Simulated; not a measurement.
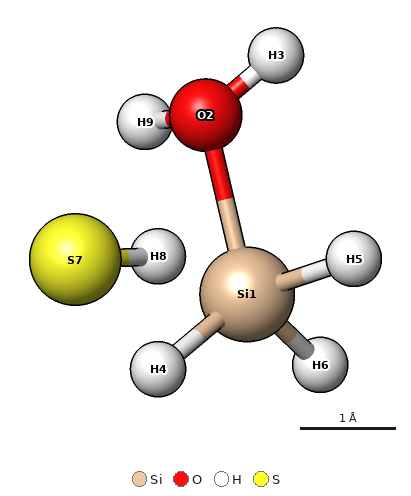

**Figure 1.** The input geometry (ball-and-stick view, seen at a tilt; atoms are numbered from 1 in the order of the input).

Run report: SiH₆SO, molecular dynamics (part 1 of 3)

SiH₆SO, computed with RKS revPBE/def2-SVP.

It belongs to a series of runs on one base structure; here: dynamics from the highest image of the converged band. Figures and captions count atoms from 1; the log counts them from 0 in places.

## Input
```yaml
crystal:
  periodic: [false, false, false]
  atoms:
    - { symbol: Si, position_ang: [0.064049, -0.183141, -0.035569] }
    - { symbol: O, position_ang: [0.124825, -0.099186, 1.912319] }
    - { symbol: H, position_ang: [-0.730476, -0.007634, 2.383871] }
    - { symbol: H, position_ang: [1.275797, 0.438032, -0.657661] }
    - { symbol: H, position_ang: [-0.934831, 0.97072, 0.060997] }
    - { symbol: H, position_ang: [-0.722828, -1.156249, -0.87515] }
    - { symbol: S, position_ang: [1.446485, -2.189443, 0.775316] }
    - { symbol: H, position_ang: [0.41325, -3.073372, 0.678166] }
    - { symbol: H, position_ang: [0.61143, -1.055827, 2.012011] }
basis:
  gaussian: { orbitals: def2-SVP }
hamiltonian:
  xc: revpbe
md:
  timestep: 0.5
  n_steps: 200
  ensemble: nve
  temperature: 100.0
  initial_velocities: maxwell_boltzmann
  seed: 4841
```

Machine: 1 thread of Arm Neoverse V1, 24 GiB of memory available, shared host.

Command:
```bash
dft run input.yaml --threads 1 --pin off --max-ram 2048MiB --backend cpu --events-out ev --progress --plain --runs-dir out
```

## The program's output
```
Engine: dft, aarch64-unknown-linux-gnu
Functional definition: revPBE
  parameter kappa = 1.245
  parameter beta = 0.06672455060314922
  exchange = pbe_x(kappa = kappa, mu = beta*pi^2/3)
  correlation = pbe_c(beta = beta)
892 factors; their error is unknown
mean field evaluation 1: about -20841.8837 eV, gradient 4.3e1 eV
mean field evaluation 2: about -20832.5769 eV, gradient 8.4e1 eV
mean field evaluation 4: about -20845.3976 eV, gradient 4.8e0 eV
mean field evaluation 8: about -20845.4749 eV, gradient 4.6e-2 eV
mean field evaluation 16: about -20845.4179 eV, gradient 2.0e-5 eV
mean field -20845.41787660 eV, -766.0549774335 hartree, gradient 2.0e-5 eV, S^2 0.000000; 0 other end points of the search recorded, 0 dependent functions left out
the calculation of the forces begins
reference -20845.41791545 eV, -766.0549788612 hartree; 22, 22 occupied and 58, 58 virtual orbitals, 892 factors
md step     0: t =     0.00 fs  T =   100.0 K  F+E_penalty+E_count = -20845.41787660 eV  E_kin = 0.090482 eV  conserved = -20845.32739460 eV  (25 SCF iters)
these checks for a lower state are left out or cut short: starts, cluster_reference, orbital_swaps, neighbouring_geometries, increment
892 factors; their error is unknown
mean field -20845.41609283 eV, -766.0549118811 hartree, gradient 1.7e-5 eV, S^2 0.000000; 0 other end points of the search recorded, 0 dependent functions left out
the calculation of the forces begins
reference -20845.41613172 eV, -766.0549133103 hartree; 22, 22 occupied and 58, 58 virtual orbitals, 892 factors
md step     1: t =     0.50 fs  T =    98.0 K  F+E_penalty+E_count = -20845.41609283 eV  E_kin = 0.088715 eV  conserved = -20845.32737795 eV  (29 SCF iters)
[... from here on the SCF iterations and repeated set-up lines of each step are left out, up to the last step ...]
md step     2: t =     1.00 fs  T =    92.4 K  F+E_penalty+E_count = -20845.41088818 eV  E_kin = 0.083581 eV  conserved = -20845.32730717 eV  (29 SCF iters)
md step     3: t =     1.50 fs  T =    84.2 K  F+E_penalty+E_count = -20845.40341566 eV  E_kin = 0.076216 eV  conserved = -20845.32719997 eV  (29 SCF iters)
md step     4: t =     2.00 fs  T =    75.5 K  F+E_penalty+E_count = -20845.39538813 eV  E_kin = 0.068302 eV  conserved = -20845.32708584 eV  (29 SCF iters)
md step     5: t =     2.50 fs  T =    68.1 K  F+E_penalty+E_count = -20845.38860926 eV  E_kin = 0.061610 eV  conserved = -20845.32699903 eV  (29 SCF iters)
md step     6: t =     3.00 fs  T =    63.5 K  F+E_penalty+E_count = -20845.38444356 eV  E_kin = 0.057478 eV  conserved = -20845.32696605 eV  (29 SCF iters)
md step     7: t =     3.50 fs  T =    62.3 K  F+E_penalty+E_count = -20845.38341014 eV  E_kin = 0.056415 eV  conserved = -20845.32699522 eV  (29 SCF iters)
md step     8: t =     4.00 fs  T =    64.1 K  F+E_penalty+E_count = -20845.38505750 eV  E_kin = 0.057985 eV  conserved = -20845.32707299 eV  (29 SCF iters)
md step     9: t =     4.50 fs  T =    67.4 K  F+E_penalty+E_count = -20845.38817334 eV  E_kin = 0.061004 eV  conserved = -20845.32716970 eV  (29 SCF iters)
md step    10: t =     5.00 fs  T =    70.7 K  F+E_penalty+E_count = -20845.39123961 eV  E_kin = 0.063987 eV  conserved = -20845.32725225 eV  (29 SCF iters)
md step    11: t =     5.50 fs  T =    72.5 K  F+E_penalty+E_count = -20845.39294012 eV  E_kin = 0.065642 eV  conserved = -20845.32729809 eV  (29 SCF iters)
md step    12: t =     6.00 fs  T =    72.1 K  F+E_penalty+E_count = -20845.39251712 eV  E_kin = 0.065216 eV  conserved = -20845.32730104 eV  (29 SCF iters)
md step    13: t =     6.50 fs  T =    69.2 K  F+E_penalty+E_count = -20845.38987250 eV  E_kin = 0.062602 eV  conserved = -20845.32727081 eV  (29 SCF iters)
md step    14: t =     7.00 fs  T =    64.3 K  F+E_penalty+E_count = -20845.38543276 eV  E_kin = 0.058209 eV  conserved = -20845.32722367 eV  (29 SCF iters)
md step    15: t =     7.50 fs  T =    58.3 K  F+E_penalty+E_count = -20845.37990439 eV  E_kin = 0.052731 eV  conserved = -20845.32717383 eV  (29 SCF iters)
md step    16: t =     8.00 fs  T =    51.9 K  F+E_penalty+E_count = -20845.37405537 eV  E_kin = 0.046927 eV  conserved = -20845.32712852 eV  (29 SCF iters)
md step    17: t =     8.50 fs  T =    45.9 K  F+E_penalty+E_count = -20845.36859744 eV  E_kin = 0.041508 eV  conserved = -20845.32708902 eV  (26 SCF iters)
md step    18: t =     9.00 fs  T =    41.0 K  F+E_penalty+E_count = -20845.36415548 eV  E_kin = 0.037100 eV  conserved = -20845.32705502 eV  (29 SCF iters)
md step    19: t =     9.50 fs  T =    37.8 K  F+E_penalty+E_count = -20845.36126112 eV  E_kin = 0.034230 eV  conserved = -20845.32703063 eV  (29 SCF iters)
md step    20: t =    10.00 fs  T =    36.8 K  F+E_penalty+E_count = -20845.36030300 eV  E_kin = 0.033283 eV  conserved = -20845.32702019 eV  (22 SCF iters)
md step    21: t =    10.50 fs  T =    38.0 K  F+E_penalty+E_count = -20845.36143950 eV  E_kin = 0.034408 eV  conserved = -20845.32703117 eV  (22 SCF iters)
md step    22: t =    11.00 fs  T =    41.4 K  F+E_penalty+E_count = -20845.36449083 eV  E_kin = 0.037423 eV  conserved = -20845.32706765 eV  (29 SCF iters)
md step    23: t =    11.50 fs  T =    46.1 K  F+E_penalty+E_count = -20845.36888067 eV  E_kin = 0.041753 eV  conserved = -20845.32712735 eV  (29 SCF iters)
md step    24: t =    12.00 fs  T =    51.4 K  F+E_penalty+E_count = -20845.37367711 eV  E_kin = 0.046477 eV  conserved = -20845.32720013 eV  (29 SCF iters)
md step    25: t =    12.50 fs  T =    55.8 K  F+E_penalty+E_count = -20845.37775844 eV  E_kin = 0.050490 eV  conserved = -20845.32726815 eV  (29 SCF iters)
md step    26: t =    13.00 fs  T =    58.3 K  F+E_penalty+E_count = -20845.38009079 eV  E_kin = 0.052780 eV  conserved = -20845.32731068 eV  (29 SCF iters)
md step    27: t =    13.50 fs  T =    58.3 K  F+E_penalty+E_count = -20845.38005043 eV  E_kin = 0.052741 eV  conserved = -20845.32730982 eV  (29 SCF iters)
md step    28: t =    14.00 fs  T =    55.7 K  F+E_penalty+E_count = -20845.37768924 eV  E_kin = 0.050429 eV  conserved = -20845.32726073 eV  (29 SCF iters)
md step    29: t =    14.50 fs  T =    51.5 K  F+E_penalty+E_count = -20845.37381243 eV  E_kin = 0.046638 eV  conserved = -20845.32717407 eV  (29 SCF iters)
md step    30: t =    15.00 fs  T =    47.2 K  F+E_penalty+E_count = -20845.36979570 eV  E_kin = 0.042718 eV  conserved = -20845.32707786 eV  (29 SCF iters)
md step    31: t =    15.50 fs  T =    44.4 K  F+E_penalty+E_count = -20845.36714818 eV  E_kin = 0.040141 eV  conserved = -20845.32700728 eV  (29 SCF iters)
md step    32: t =    16.00 fs  T =    44.2 K  F+E_penalty+E_count = -20845.36696998 eV  E_kin = 0.039980 eV  conserved = -20845.32698990 eV  (29 SCF iters)
md step    33: t =    16.50 fs  T =    47.0 K  F+E_penalty+E_count = -20845.36953080 eV  E_kin = 0.042498 eV  conserved = -20845.32703247 eV  (29 SCF iters)
md step    34: t =    17.00 fs  T =    52.0 K  F+E_penalty+E_count = -20845.37416666 eV  E_kin = 0.047048 eV  conserved = -20845.32711841 eV  (29 SCF iters)
md step    35: t =    17.50 fs  T =    57.8 K  F+E_penalty+E_count = -20845.37953908 eV  E_kin = 0.052325 eV  conserved = -20845.32721394 eV  (29 SCF iters)
md step    36: t =    18.00 fs  T =    62.8 K  F+E_penalty+E_count = -20845.38413692 eV  E_kin = 0.056850 eV  conserved = -20845.32728677 eV  (26 SCF iters)
md step    37: t =    18.50 fs  T =    65.7 K  F+E_penalty+E_count = -20845.38678247 eV  E_kin = 0.059465 eV  conserved = -20845.32731704 eV  (29 SCF iters)
md step    38: t =    19.00 fs  T =    65.9 K  F+E_penalty+E_count = -20845.38695289 eV  E_kin = 0.059651 eV  conserved = -20845.32730178 eV  (29 SCF iters)
md step    39: t =    19.50 fs  T =    63.6 K  F+E_penalty+E_count = -20845.38483654 eV  E_kin = 0.057584 eV  conserved = -20845.32725263 eV  (29 SCF iters)
md step    40: t =    20.00 fs  T =    59.7 K  F+E_penalty+E_count = -20845.38116283 eV  E_kin = 0.053975 eV  conserved = -20845.32718826 eV  (29 SCF iters)
md step    41: t =    20.50 fs  T =    55.0 K  F+E_penalty+E_count = -20845.37691478 eV  E_kin = 0.049788 eV  conserved = -20845.32712724 eV  (29 SCF iters)
md step    42: t =    21.00 fs  T =    50.8 K  F+E_penalty+E_count = -20845.37303768 eV  E_kin = 0.045955 eV  conserved = -20845.32708294 eV  (29 SCF iters)
md step    43: t =    21.50 fs  T =    47.7 K  F+E_penalty+E_count = -20845.37022517 eV  E_kin = 0.043164 eV  conserved = -20845.32706138 eV  (29 SCF iters)
md step    44: t =    22.00 fs  T =    46.2 K  F+E_penalty+E_count = -20845.36881963 eV  E_kin = 0.041758 eV  conserved = -20845.32706160 eV  (29 SCF iters)
md step    45: t =    22.50 fs  T =    46.1 K  F+E_penalty+E_count = -20845.36882257 eV  E_kin = 0.041745 eV  conserved = -20845.32707796 eV  (29 SCF iters)
md step    46: t =    23.00 fs  T =    47.4 K  F+E_penalty+E_count = -20845.36998022 eV  E_kin = 0.042877 eV  conserved = -20845.32710347 eV  (29 SCF iters)
md step    47: t =    23.50 fs  T =    49.5 K  F+E_penalty+E_count = -20845.37189252 eV  E_kin = 0.044759 eV  conserved = -20845.32713355 eV  (29 SCF iters)
md step    48: t =    24.00 fs  T =    51.9 K  F+E_penalty+E_count = -20845.37409235 eV  E_kin = 0.046928 eV  conserved = -20845.32716482 eV  (29 SCF iters)
md step    49: t =    24.50 fs  T =    54.0 K  F+E_penalty+E_count = -20845.37608351 eV  E_kin = 0.048885 eV  conserved = -20845.32719894 eV  (29 SCF iters)
md step    50: t =    25.00 fs  T =    55.4 K  F+E_penalty+E_count = -20845.37734134 eV  E_kin = 0.050108 eV  conserved = -20845.32723344 eV  (29 SCF iters)
md step    51: t =    25.50 fs  T =    55.4 K  F+E_penalty+E_count = -20845.37735157 eV  E_kin = 0.050091 eV  conserved = -20845.32726087 eV  (29 SCF iters)
md step    52: t =    26.00 fs  T =    53.6 K  F+E_penalty+E_count = -20845.37572702 eV  E_kin = 0.048458 eV  conserved = -20845.32726865 eV  (29 SCF iters)
md step    53: t =    26.50 fs  T =    49.9 K  F+E_penalty+E_count = -20845.37239614 eV  E_kin = 0.045151 eV  conserved = -20845.32724502 eV  (29 SCF iters)
md step    54: t =    27.00 fs  T =    44.9 K  F+E_penalty+E_count = -20845.36777402 eV  E_kin = 0.040586 eV  conserved = -20845.32718772 eV  (27 SCF iters)
md step    55: t =    27.50 fs  T =    39.4 K  F+E_penalty+E_count = -20845.36278883 eV  E_kin = 0.035680 eV  conserved = -20845.32710889 eV  (29 SCF iters)
md step    56: t =    28.00 fs  T =    35.0 K  F+E_penalty+E_count = -20845.35868573 eV  E_kin = 0.031652 eV  conserved = -20845.32703372 eV  (29 SCF iters)
md step    57: t =    28.50 fs  T =    32.8 K  F+E_penalty+E_count = -20845.35664042 eV  E_kin = 0.029650 eV  conserved = -20845.32699030 eV  (29 SCF iters)
md step    58: t =    29.00 fs  T =    33.5 K  F+E_penalty+E_count = -20845.35733151 eV  E_kin = 0.030335 eV  conserved = -20845.32699679 eV  (29 SCF iters)
md step    59: t =    29.50 fs  T =    37.1 K  F+E_penalty+E_count = -20845.36066112 eV  E_kin = 0.033608 eV  conserved = -20845.32705336 eV  (29 SCF iters)
md step    60: t =    30.00 fs  T =    42.7 K  F+E_penalty+E_count = -20845.36574832 eV  E_kin = 0.038607 eV  conserved = -20845.32714176 eV  (29 SCF iters)
md step    61: t =    30.50 fs  T =    48.6 K  F+E_penalty+E_count = -20845.37119998 eV  E_kin = 0.043965 eV  conserved = -20845.32723498 eV  (29 SCF iters)
md step    62: t =    31.00 fs  T =    53.3 K  F+E_penalty+E_count = -20845.37553886 eV  E_kin = 0.048234 eV  conserved = -20845.32730488 eV  (29 SCF iters)
md step    63: t =    31.50 fs  T =    55.6 K  F+E_penalty+E_count = -20845.37764023 eV  E_kin = 0.050308 eV  conserved = -20845.32733238 eV  (29 SCF iters)
md step    64: t =    32.00 fs  T =    55.0 K  F+E_penalty+E_count = -20845.37703828 eV  E_kin = 0.049727 eV  conserved = -20845.32731169 eV  (29 SCF iters)
md step    65: t =    32.50 fs  T =    51.7 K  F+E_penalty+E_count = -20845.37403029 eV  E_kin = 0.046781 eV  conserved = -20845.32724901 eV  (29 SCF iters)
md step    66: t =    33.00 fs  T =    46.9 K  F+E_penalty+E_count = -20845.36957298 eV  E_kin = 0.042410 eV  conserved = -20845.32716298 eV  (29 SCF iters)
md step    67: t =    33.50 fs  T =    41.9 K  F+E_penalty+E_count = -20845.36499870 eV  E_kin = 0.037921 eV  conserved = -20845.32707762 eV  (29 SCF iters)
md step    68: t =    34.00 fs  T =    38.3 K  F+E_penalty+E_count = -20845.36163905 eV  E_kin = 0.034623 eV  conserved = -20845.32701580 eV  (29 SCF iters)
md step    69: t =    34.50 fs  T =    37.0 K  F+E_penalty+E_count = -20845.36046499 eV  E_kin = 0.033473 eV  conserved = -20845.32699202 eV  (29 SCF iters)
md step    70: t =    35.00 fs  T =    38.5 K  F+E_penalty+E_count = -20845.36185635 eV  E_kin = 0.034848 eV  conserved = -20845.32700820 eV  (21 SCF iters)
md step    71: t =    35.50 fs  T =    42.6 K  F+E_penalty+E_count = -20845.36556596 eV  E_kin = 0.038511 eV  conserved = -20845.32705494 eV  (29 SCF iters)
md step    72: t =    36.00 fs  T =    48.3 K  F+E_penalty+E_count = -20845.37086203 eV  E_kin = 0.043745 eV  conserved = -20845.32711706 eV  (29 SCF iters)
md step    73: t =    36.50 fs  T =    54.8 K  F+E_penalty+E_count = -20845.37676622 eV  E_kin = 0.049587 eV  conserved = -20845.32717969 eV  (26 SCF iters)
md step    74: t =    37.00 fs  T =    60.8 K  F+E_penalty+E_count = -20845.38228999 eV  E_kin = 0.055058 eV  conserved = -20845.32723221 eV  (29 SCF iters)
md step    75: t =    37.50 fs  T =    65.6 K  F+E_penalty+E_count = -20845.38660865 eV  E_kin = 0.059340 eV  conserved = -20845.32726856 eV  (29 SCF iters)
md step    76: t =    38.00 fs  T =    68.4 K  F+E_penalty+E_count = -20845.38916508 eV  E_kin = 0.061880 eV  conserved = -20845.32728516 eV  (29 SCF iters)
md step    77: t =    38.50 fs  T =    69.0 K  F+E_penalty+E_count = -20845.38972855 eV  E_kin = 0.062449 eV  conserved = -20845.32727955 eV  (29 SCF iters)
md step    78: t =    39.00 fs  T =    67.6 K  F+E_penalty+E_count = -20845.38842938 eV  E_kin = 0.061178 eV  conserved = -20845.32725139 eV  (29 SCF iters)
md step    79: t =    39.50 fs  T =    64.7 K  F+E_penalty+E_count = -20845.38576060 eV  E_kin = 0.058558 eV  conserved = -20845.32720283 eV  (29 SCF iters)
md step    80: t =    40.00 fs  T =    61.2 K  F+E_penalty+E_count = -20845.38252270 eV  E_kin = 0.055380 eV  conserved = -20845.32714302 eV  (29 SCF iters)
md step    81: t =    40.50 fs  T =    58.1 K  F+E_penalty+E_count = -20845.37967591 eV  E_kin = 0.052590 eV  conserved = -20845.32708623 eV  (29 SCF iters)
md step    82: t =    41.00 fs  T =    56.4 K  F+E_penalty+E_count = -20845.37811620 eV  E_kin = 0.051067 eV  conserved = -20845.32704944 eV  (29 SCF iters)
md step    83: t =    41.50 fs  T =    56.8 K  F+E_penalty+E_count = -20845.37842841 eV  E_kin = 0.051385 eV  conserved = -20845.32704351 eV  (29 SCF iters)
md step    84: t =    42.00 fs  T =    59.3 K  F+E_penalty+E_count = -20845.38071605 eV  E_kin = 0.053646 eV  conserved = -20845.32707031 eV  (29 SCF iters)
md step    85: t =    42.50 fs  T =    63.5 K  F+E_penalty+E_count = -20845.38457120 eV  E_kin = 0.057450 eV  conserved = -20845.32712165 eV  (30 SCF iters)
md step    86: t =    43.00 fs  T =    68.5 K  F+E_penalty+E_count = -20845.38919554 eV  E_kin = 0.062012 eV  conserved = -20845.32718305 eV  (29 SCF iters)
md step    87: t =    43.50 fs  T =    73.4 K  F+E_penalty+E_count = -20845.39361990 eV  E_kin = 0.066381 eV  conserved = -20845.32723879 eV  (29 SCF iters)
md step    88: t =    44.00 fs  T =    77.0 K  F+E_penalty+E_count = -20845.39694596 eV  E_kin = 0.069669 eV  conserved = -20845.32727661 eV  (29 SCF iters)
md step    89: t =    44.50 fs  T =    78.8 K  F+E_penalty+E_count = -20845.39854477 eV  E_kin = 0.071256 eV  conserved = -20845.32728919 eV  (29 SCF iters)
md step    90: t =    45.00 fs  T =    78.4 K  F+E_penalty+E_count = -20845.39817779 eV  E_kin = 0.070902 eV  conserved = -20845.32727534 eV  (29 SCF iters)
md step    91: t =    45.50 fs  T =    76.0 K  F+E_penalty+E_count = -20845.39602399 eV  E_kin = 0.068785 eV  conserved = -20845.32723869 eV  (26 SCF iters)
md step    92: t =    46.00 fs  T =    72.3 K  F+E_penalty+E_count = -20845.39262278 eV  E_kin = 0.065434 eV  conserved = -20845.32718855 eV  (29 SCF iters)
md step    93: t =    46.50 fs  T =    68.1 K  F+E_penalty+E_count = -20845.38874559 eV  E_kin = 0.061611 eV  conserved = -20845.32713442 eV  (29 SCF iters)
md step    94: t =    47.00 fs  T =    64.3 K  F+E_penalty+E_count = -20845.38523797 eV  E_kin = 0.058151 eV  conserved = -20845.32708664 eV  (29 SCF iters)
md step    95: t =    47.50 fs  T =    61.7 K  F+E_penalty+E_count = -20845.38285279 eV  E_kin = 0.055798 eV  conserved = -20845.32705453 eV  (29 SCF iters)
md step    96: t =    48.00 fs  T =    60.8 K  F+E_penalty+E_count = -20845.38210043 eV  E_kin = 0.055056 eV  conserved = -20845.32704402 eV  (29 SCF iters)
md step    97: t =    48.50 fs  T =    62.0 K  F+E_penalty+E_count = -20845.38314183 eV  E_kin = 0.056083 eV  conserved = -20845.32705870 eV  (29 SCF iters)
md step    98: t =    49.00 fs  T =    64.8 K  F+E_penalty+E_count = -20845.38573886 eV  E_kin = 0.058642 eV  conserved = -20845.32709673 eV  (29 SCF iters)
md step    99: t =    49.50 fs  T =    68.7 K  F+E_penalty+E_count = -20845.38928913 eV  E_kin = 0.062139 eV  conserved = -20845.32715057 eV  (29 SCF iters)
md step   100: t =    50.00 fs  T =    72.7 K  F+E_penalty+E_count = -20845.39294992 eV  E_kin = 0.065742 eV  conserved = -20845.32720796 eV  (29 SCF iters)
md step   101: t =    50.50 fs  T =    75.8 K  F+E_penalty+E_count = -20845.39583487 eV  E_kin = 0.068580 eV  conserved = -20845.32725456 eV  (29 SCF iters)
md step   102: t =    51.00 fs  T =    77.3 K  F+E_penalty+E_count = -20845.39723945 eV  E_kin = 0.069961 eV  conserved = -20845.32727802 eV  (29 SCF iters)
md step   103: t =    51.50 fs  T =    76.9 K  F+E_penalty+E_count = -20845.39683139 eV  E_kin = 0.069560 eV  conserved = -20845.32727175 eV  (29 SCF iters)
md step   104: t =    52.00 fs  T =    74.6 K  F+E_penalty+E_count = -20845.39474776 eV  E_kin = 0.067510 eV  conserved = -20845.32723729 eV  (29 SCF iters)
md step   105: t =    52.50 fs  T =    71.2 K  F+E_penalty+E_count = -20845.39156616 eV  E_kin = 0.064383 eV  conserved = -20845.32718365 eV  (29 SCF iters)
md step   106: t =    53.00 fs  T =    67.5 K  F+E_penalty+E_count = -20845.38816005 eV  E_kin = 0.061036 eV  conserved = -20845.32712423 eV  (29 SCF iters)
```

The revPBE/def2-SVP dynamics run behind this (9 atoms in its input) needed 7.4 min of wall time on one thread of Arm Neoverse V1. The machine was shared, and the program was a development build.
